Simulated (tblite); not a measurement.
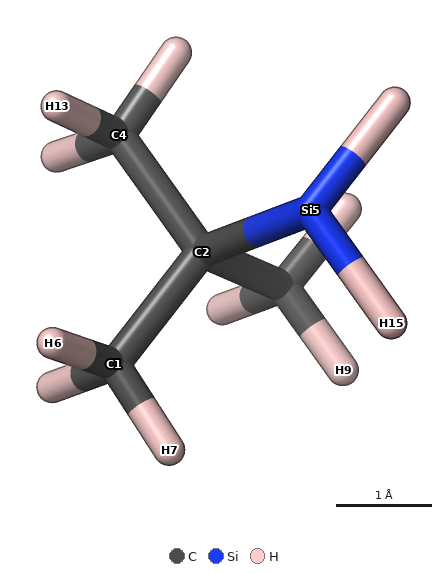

The structure as given in the input (stick view, seen at a tilt; atoms are numbered from 1 in the order of the input). Bond lengths as drawn: C–C 1.53 to 1.55 Å, C–H 1.09 to 1.11 Å, C–Si 1.96 Å and H–Si 1.49 Å.

**C₄H₁₁Si (charge −1): geometry relaxation**

System: C₄H₁₁Si, charge −1.
Method: GFN2-xTB geometry optimisation, gas phase (tblite 0.8.0).

**The input**
```
{"job": {"xc": "GFN2-xTB", "basis": "xTB", "kind": "relax"}, "charge": -1, "multiplicity": 1}
C     -0.208300    -1.525500    -0.331000
C      0.045200    -0.050600     0.062500
C     -0.436800     0.865400    -1.058800
C     -0.750600     0.268300     1.347200
Si     1.963200     0.220400     0.391600
H      0.097500    -2.220300     0.451200
H      0.316900    -1.788200    -1.253600
H     -1.279100    -1.688200    -0.502800
H      0.085800     0.666600    -2.001800
H     -1.521000     0.722500    -1.242500
H     -0.297700     1.924800    -0.816700
H     -0.611500     1.297700     1.674600
H     -0.451000    -0.382900     2.198700
H     -1.819600     0.108200     1.193500
H      2.685700    -0.058400    -0.877600
H      2.173800     1.649200     0.753900
```

The first line tells a small driver script what to run in tblite; the rest is the geometry in Å.

Command:
```bash
OMP_NUM_THREADS=1 python <driver script> task.json out
```

**What the program printed**
```
step      E/eV     max force
  0    -435.60466    1.007
  1    -435.65025    0.573
  2    -435.69476    0.445
  3    -435.72406    0.685
  4    -435.75672    0.540
  5    -435.77126    0.205
  6    -435.77945    0.156
  7    -435.78317    0.158
  8    -435.78512    0.122
  9    -435.78665    0.112
 10    -435.78879    0.132
 11    -435.79144    0.179
 12    -435.79356    0.134
 13    -435.79450    0.062
 14    -435.79494    0.062
 15    -435.79544    0.066
 16    -435.79600    0.080
 17    -435.79647    0.060
 18    -435.79682    0.049
 19    -435.79717    0.050
 20    -435.79757    0.063
 21    -435.79791    0.063
 22    -435.79809    0.036
 23    -435.79817    0.024
 24    -435.79825    0.027
 25    -435.79834    0.027
 26    -435.79841    0.024
 27    -435.79846    0.017
 28    -435.79849    0.019
 29    -435.79853    0.019
 30    -435.79857    0.023
 31    -435.79862    0.020
 32    -435.79869    0.028
 33    -435.79876    0.029
 34    -435.79882    0.017
 35    -435.79885    0.014
 36    -435.79887    0.009
 37    -435.79889    0.011
 38    -435.79890    0.007
 39    -435.79890    0.007
 40    -435.79891    0.008
 41    -435.79892    0.010
 42    -435.79893    0.012
 43    -435.79895    0.012
 44    -435.79896    0.008
 45    -435.79897    0.009
 46    -435.79898    0.010
 47    -435.79899    0.010
 48    -435.79900    0.008
 49    -435.79901    0.006
 50    -435.79901    0.006
 51    -435.79901    0.003
 52    -435.79901    0.003
```

**Trajectory as extended XYZ (Å, eV, eV/Å), 12 frames, from step=0 to step=52**
```
16
Properties=species:S:1:pos:R:3:forces:R:3 step=0 energy=-435.60466
C    -0.2083   -1.5255   -0.3310   -0.1180   0.6680   0.0610
C     0.0452   -0.0506    0.0625    0.9270  -0.0270   0.3930
C    -0.4368    0.8654   -1.0588   -0.4400  -0.1140  -0.0430
C    -0.7506    0.2683    1.3472    0.4310  -0.5780   0.0260
Si    1.9632    0.2204    0.3916   -0.3230  -0.4000   0.3380
H     0.0975   -2.2203    0.4512    0.1640   0.2000   0.0040
H     0.3169   -1.7882   -1.2536    0.0450   0.1190   0.1710
H    -1.2791   -1.6882   -0.5028   -0.1140  -0.0250  -0.0800
H     0.0858    0.6666   -2.0018   -0.0260  -0.0430   0.2060
H    -1.5210    0.7225   -1.2425    0.1270   0.0420  -0.0800
H    -0.2977    1.9248   -0.8167    0.0930  -0.1850   0.0890
H    -0.6115    1.2977    1.6746    0.1350   0.0240  -0.1460
H    -0.4510   -0.3829    2.1987    0.0210   0.3290  -0.6350
H    -1.8196    0.1082    1.1935   -0.2370   0.0150  -0.0820
H     2.6857   -0.0584   -0.8776   -0.4360   0.3340   0.2140
H     2.1738    1.6492    0.7539   -0.2490  -0.3610  -0.4340
16
Properties=species:S:1:pos:R:3:forces:R:3 step=4 energy=-435.75672
C    -0.2096   -1.4823   -0.3219    0.0120  -0.2980  -0.0690
C     0.0832   -0.0445    0.0770   -0.4990  -0.0530  -0.2000
C    -0.4446    0.8528   -1.0441    0.1250   0.0920  -0.0600
C    -0.7312    0.2548    1.3247   -0.1520   0.1570   0.1140
Si    1.9466    0.1639    0.4461    0.0610  -0.1690   0.1770
H     0.1157   -2.1808    0.4474    0.0350   0.0470   0.1520
H     0.3231   -1.7626   -1.2294    0.1050   0.1100  -0.1160
H    -1.2813   -1.6739   -0.5078    0.0920   0.1660   0.0550
H     0.0825    0.6568   -1.9766    0.0920  -0.0790  -0.0780
H    -1.5200    0.7184   -1.2469    0.0530  -0.0760   0.1250
H    -0.2883    1.9028   -0.8026    0.0130   0.1130   0.0860
H    -0.5906    1.2847    1.6481    0.0840   0.1330  -0.0400
H    -0.4289   -0.3758    2.1530    0.1330  -0.1850   0.0960
H    -1.8159    0.1086    1.1772    0.1380  -0.0150  -0.1090
H     2.6186   -0.0128   -0.8483   -0.1420   0.0030  -0.0810
H     2.1331    1.5989    0.6926   -0.1500   0.0530  -0.0490
16
Properties=species:S:1:pos:R:3:forces:R:3 step=9 energy=-435.78665
C    -0.2061   -1.4908   -0.3255    0.0100   0.0300   0.0130
C     0.0691   -0.0490    0.0732   -0.0020   0.0170  -0.0100
C    -0.4359    0.8580   -1.0477    0.0560  -0.0260   0.0450
C    -0.7316    0.2595    1.3292   -0.0010   0.0160  -0.0490
Si    1.9358    0.1334    0.4734    0.0380   0.0600  -0.0480
H     0.1236   -2.1683    0.4639   -0.0180   0.0070  -0.0540
H     0.3381   -1.7456   -1.2374   -0.0100  -0.0030   0.0520
H    -1.2787   -1.6611   -0.5065    0.0430  -0.0460  -0.0180
H     0.0946    0.6483   -1.9793    0.0090   0.0360   0.0330
H    -1.5121    0.7122   -1.2355    0.0330   0.0180  -0.0040
H    -0.2824    1.9088   -0.7912    0.0250  -0.0340  -0.0270
H    -0.5754    1.2957    1.6380    0.0070  -0.0610   0.0010
H    -0.4124   -0.3875    2.1465   -0.0160   0.0280   0.0070
H    -1.8104    0.1093    1.1665    0.0270   0.0310   0.0530
H     2.5792   -0.0063   -0.8534   -0.0920  -0.0560  -0.0180
H     2.0970    1.5924    0.6742   -0.1090  -0.0150   0.0230
16
Properties=species:S:1:pos:R:3:forces:R:3 step=14 energy=-435.79494
C    -0.2016   -1.4903   -0.3258   -0.0080  -0.0090   0.0020
C     0.0702   -0.0514    0.0754    0.0070  -0.0080   0.0210
C    -0.4213    0.8581   -1.0444   -0.0280   0.0070  -0.0020
C    -0.7283    0.2608    1.3286    0.0030  -0.0060   0.0300
Si    1.9332    0.1374    0.4683   -0.0260  -0.0100   0.0020
H     0.1237   -2.1679    0.4627    0.0240  -0.0290  -0.0010
H     0.3481   -1.7409   -1.2335    0.0220  -0.0230   0.0060
H    -1.2696   -1.6716   -0.5134   -0.0250  -0.0080  -0.0290
H     0.1099    0.6541   -1.9760    0.0180  -0.0130   0.0180
H    -1.4964    0.7157   -1.2313   -0.0260   0.0180  -0.0530
H    -0.2680    1.9085   -0.7914    0.0390   0.0050   0.0250
H    -0.5638    1.2932    1.6374    0.0170   0.0220   0.0140
H    -0.4110   -0.3846    2.1474   -0.0020  -0.0030   0.0150
H    -1.8082    0.1197    1.1777   -0.0230   0.0090  -0.0030
H     2.5330   -0.0268   -0.8710    0.0040   0.0230  -0.0220
H     2.0425    1.5949    0.6780    0.0040   0.0240  -0.0230
16
Properties=species:S:1:pos:R:3:forces:R:3 step=18 energy=-435.79682
C    -0.2028   -1.4940   -0.3252    0.0110  -0.0090  -0.0050
C     0.0655   -0.0539    0.0783   -0.0110  -0.0100  -0.0060
C    -0.4225    0.8589   -1.0425    0.0280  -0.0150   0.0050
C    -0.7291    0.2617    1.3341   -0.0030  -0.0030  -0.0110
Si    1.9299    0.1388    0.4658   -0.0190   0.0110  -0.0140
H     0.1278   -2.1746    0.4597   -0.0390   0.0020   0.0170
H     0.3547   -1.7457   -1.2284    0.0030   0.0160  -0.0150
H    -1.2699   -1.6768   -0.5224    0.0200  -0.0180   0.0080
H     0.1174    0.6527   -1.9685    0.0100  -0.0150  -0.0010
H    -1.4975    0.7231   -1.2445    0.0300   0.0380   0.0060
H    -0.2551    1.9071   -0.7856   -0.0270  -0.0190   0.0110
H    -0.5570    1.2948    1.6412   -0.0020  -0.0200   0.0030
H    -0.4121   -0.3845    2.1529   -0.0170   0.0010   0.0010
H    -1.8104    0.1258    1.1817    0.0050   0.0150   0.0260
H     2.5227   -0.0251   -0.8799    0.0000   0.0310   0.0060
H     2.0307    1.6006    0.6719    0.0130  -0.0070  -0.0300
16
Properties=species:S:1:pos:R:3:forces:R:3 step=23 energy=-435.79817
C    -0.2023   -1.4987   -0.3256   -0.0070   0.0070   0.0050
C     0.0604   -0.0585    0.0798    0.0160   0.0050   0.0080
C    -0.4184    0.8570   -1.0411    0.0000   0.0050  -0.0020
C    -0.7307    0.2608    1.3368   -0.0030  -0.0060   0.0020
Si    1.9247    0.1420    0.4612    0.0100   0.0000   0.0020
H     0.1216   -2.1792    0.4619   -0.0070   0.0000   0.0080
H     0.3608   -1.7455   -1.2270    0.0020   0.0000   0.0080
H    -1.2667   -1.6855   -0.5283   -0.0150  -0.0080  -0.0080
H     0.1267    0.6479   -1.9632    0.0080   0.0070  -0.0040
H    -1.4924    0.7363   -1.2530   -0.0060  -0.0200   0.0120
H    -0.2499    1.9026   -0.7779    0.0140   0.0080  -0.0020
H    -0.5515    1.2921    1.6444    0.0060   0.0000  -0.0030
H    -0.4171   -0.3852    2.1570   -0.0060  -0.0150  -0.0070
H    -1.8131    0.1339    1.1905   -0.0170   0.0000   0.0000
H     2.5151   -0.0148   -0.8854    0.0040   0.0070  -0.0110
H     2.0253    1.6039    0.6587    0.0020   0.0120  -0.0070
16
Properties=species:S:1:pos:R:3:forces:R:3 step=28 energy=-435.79849
C    -0.2039   -1.4991   -0.3247    0.0010  -0.0060   0.0000
C     0.0605   -0.0589    0.0810   -0.0100  -0.0050  -0.0060
C    -0.4164    0.8572   -1.0404    0.0010  -0.0010   0.0040
C    -0.7322    0.2595    1.3374    0.0000   0.0030  -0.0010
Si    1.9262    0.1435    0.4601    0.0030   0.0060  -0.0070
H     0.1167   -2.1796    0.4646   -0.0050   0.0040   0.0000
H     0.3626   -1.7457   -1.2240    0.0000  -0.0090   0.0080
H    -1.2681   -1.6886   -0.5315    0.0090   0.0170   0.0000
H     0.1303    0.6488   -1.9622   -0.0060   0.0000   0.0050
H    -1.4906    0.7346   -1.2512    0.0070   0.0000   0.0010
H    -0.2456    1.9029   -0.7773   -0.0030  -0.0030  -0.0010
H    -0.5489    1.2901    1.6450   -0.0020  -0.0040   0.0120
H    -0.4207   -0.3897    2.1559   -0.0040  -0.0050  -0.0010
H    -1.8161    0.1362    1.1926    0.0130   0.0020  -0.0120
H     2.5141   -0.0102   -0.8897   -0.0030   0.0010   0.0020
H     2.0246    1.6078    0.6530   -0.0020  -0.0010  -0.0030
16
Properties=species:S:1:pos:R:3:forces:R:3 step=33 energy=-435.79876
C    -0.2045   -1.4997   -0.3232    0.0080   0.0140   0.0030
C     0.0615   -0.0597    0.0816    0.0250   0.0130   0.0070
C    -0.4147    0.8568   -1.0386   -0.0060   0.0010  -0.0100
C    -0.7319    0.2583    1.3377    0.0050  -0.0080   0.0000
Si    1.9273    0.1474    0.4564    0.0010  -0.0040   0.0090
H     0.1095   -2.1790    0.4693   -0.0070  -0.0060   0.0090
H     0.3656   -1.7517   -1.2182    0.0070  -0.0020  -0.0060
H    -1.2680   -1.6825   -0.5353   -0.0070  -0.0040   0.0000
H     0.1311    0.6490   -1.9604    0.0070  -0.0080  -0.0120
H    -1.4881    0.7326   -1.2492   -0.0170   0.0090  -0.0040
H    -0.2438    1.9025   -0.7768   -0.0080   0.0010   0.0080
H    -0.5469    1.2864    1.6522    0.0070  -0.0050   0.0010
H    -0.4263   -0.3971    2.1536   -0.0010   0.0000   0.0020
H    -1.8147    0.1391    1.1869   -0.0110   0.0020  -0.0030
H     2.5126   -0.0052   -0.8936    0.0010  -0.0060  -0.0090
H     2.0237    1.6117    0.6462   -0.0040   0.0040   0.0040
16
Properties=species:S:1:pos:R:3:forces:R:3 step=37 energy=-435.79889
C    -0.2037   -1.4990   -0.3223   -0.0020  -0.0040  -0.0010
C     0.0634   -0.0590    0.0820   -0.0090  -0.0040  -0.0040
C    -0.4144    0.8567   -1.0390   -0.0020   0.0000   0.0020
C    -0.7314    0.2572    1.3378   -0.0010   0.0020  -0.0010
Si    1.9288    0.1488    0.4557    0.0040  -0.0010   0.0010
H     0.1051   -2.1791    0.4722   -0.0010   0.0040   0.0000
H     0.3679   -1.7541   -1.2159    0.0030   0.0040   0.0060
H    -1.2676   -1.6801   -0.5369    0.0060   0.0010  -0.0010
H     0.1321    0.6480   -1.9608   -0.0070   0.0030   0.0030
H    -1.4886    0.7333   -1.2491    0.0020   0.0010  -0.0030
H    -0.2443    1.9023   -0.7756   -0.0030  -0.0010  -0.0040
H    -0.5449    1.2840    1.6556    0.0050  -0.0010  -0.0010
H    -0.4288   -0.4004    2.1531   -0.0010  -0.0030  -0.0030
H    -1.8147    0.1409    1.1843    0.0040   0.0010   0.0020
H     2.5113   -0.0043   -0.8965    0.0010  -0.0030   0.0010
H     2.0220    1.6139    0.6441    0.0010   0.0010   0.0030
16
Properties=species:S:1:pos:R:3:forces:R:3 step=42 energy=-435.79893
C    -0.2036   -1.4992   -0.3218    0.0030   0.0060   0.0010
C     0.0631   -0.0591    0.0817    0.0050   0.0070   0.0020
C    -0.4153    0.8566   -1.0389   -0.0010   0.0010  -0.0040
C    -0.7311    0.2568    1.3377    0.0020  -0.0010   0.0010
Si    1.9295    0.1493    0.4553   -0.0120   0.0000   0.0010
H     0.1026   -2.1780    0.4744    0.0010  -0.0020   0.0020
H     0.3709   -1.7545   -1.2131    0.0030  -0.0040  -0.0030
H    -1.2668   -1.6792   -0.5389   -0.0020  -0.0050  -0.0050
H     0.1305    0.6483   -1.9608    0.0040  -0.0010  -0.0050
H    -1.4892    0.7337   -1.2501   -0.0050  -0.0030   0.0040
H    -0.2455    1.9024   -0.7762   -0.0010   0.0010   0.0020
H    -0.5417    1.2825    1.6572    0.0010  -0.0010   0.0020
H    -0.4304   -0.4036    2.1515    0.0020   0.0010   0.0000
H    -1.8143    0.1427    1.1837   -0.0030   0.0060   0.0020
H     2.5116   -0.0047   -0.8970    0.0010  -0.0010   0.0010
H     2.0222    1.6149    0.6437    0.0010  -0.0040   0.0000
16
Properties=species:S:1:pos:R:3:forces:R:3 step=47 energy=-435.79899
C    -0.2028   -1.4987   -0.3218   -0.0010  -0.0050  -0.0040
C     0.0622   -0.0581    0.0810   -0.0020  -0.0050  -0.0020
C    -0.4170    0.8571   -1.0399    0.0000  -0.0020   0.0030
C    -0.7305    0.2569    1.3380   -0.0020   0.0040  -0.0010
Si    1.9275    0.1494    0.4550    0.0100  -0.0030   0.0010
H     0.1006   -2.1765    0.4767    0.0000   0.0030  -0.0030
H     0.3756   -1.7554   -1.2104    0.0000  -0.0020  -0.0010
H    -1.2650   -1.6804   -0.5432    0.0030   0.0010  -0.0020
H     0.1289    0.6489   -1.9621   -0.0030   0.0010   0.0030
H    -1.4911    0.7332   -1.2500    0.0020  -0.0010   0.0010
H    -0.2475    1.9030   -0.7771   -0.0020  -0.0010  -0.0020
H    -0.5373    1.2811    1.6596   -0.0010   0.0030   0.0050
H    -0.4311   -0.4065    2.1498    0.0000   0.0030  -0.0010
H    -1.8143    0.1471    1.1849   -0.0010   0.0030   0.0010
H     2.5117   -0.0062   -0.8961   -0.0010   0.0010   0.0020
H     2.0224    1.6141    0.6441    0.0000   0.0020  -0.0010
16
Properties=species:S:1:pos:R:3:forces:R:3 step=52 energy=-435.79901
C    -0.2025   -1.4989   -0.3222    0.0010   0.0010   0.0010
C     0.0622   -0.0581    0.0808    0.0000   0.0010   0.0010
C    -0.4175    0.8570   -1.0399    0.0000   0.0000   0.0000
C    -0.7305    0.2573    1.3380    0.0010   0.0000   0.0010
Si    1.9280    0.1491    0.4553   -0.0010   0.0000   0.0010
H     0.0996   -2.1759    0.4772    0.0000  -0.0020  -0.0010
H     0.3774   -1.7564   -1.2096    0.0000   0.0010   0.0000
H    -1.2643   -1.6806   -0.5453    0.0010   0.0010  -0.0010
H     0.1280    0.6491   -1.9623   -0.0010  -0.0010   0.0000
H    -1.4917    0.7327   -1.2495    0.0000  -0.0010   0.0010
H    -0.2485    1.9030   -0.7774   -0.0010   0.0000   0.0010
H    -0.5360    1.2809    1.6614    0.0000   0.0000  -0.0020
H    -0.4317   -0.4071    2.1491   -0.0020   0.0000   0.0020
H    -1.8146    0.1493    1.1851    0.0010   0.0010  -0.0010
H     2.5117   -0.0064   -0.8958    0.0010   0.0000  -0.0010
H     2.0226    1.6142    0.6437    0.0000   0.0000   0.0000
```

**Results in brief**

- outcome: converged
- total energy: −435.7990 eV
- hardware: 1 CPU thread, shared host
- peak memory: 0.18 GiB

The GFN2-xTB geometry optimisation behind this (16 atoms in its input) took 0.28 s on one thread of Arm Neoverse V1. The machine was shared with other jobs, which can slow a run.
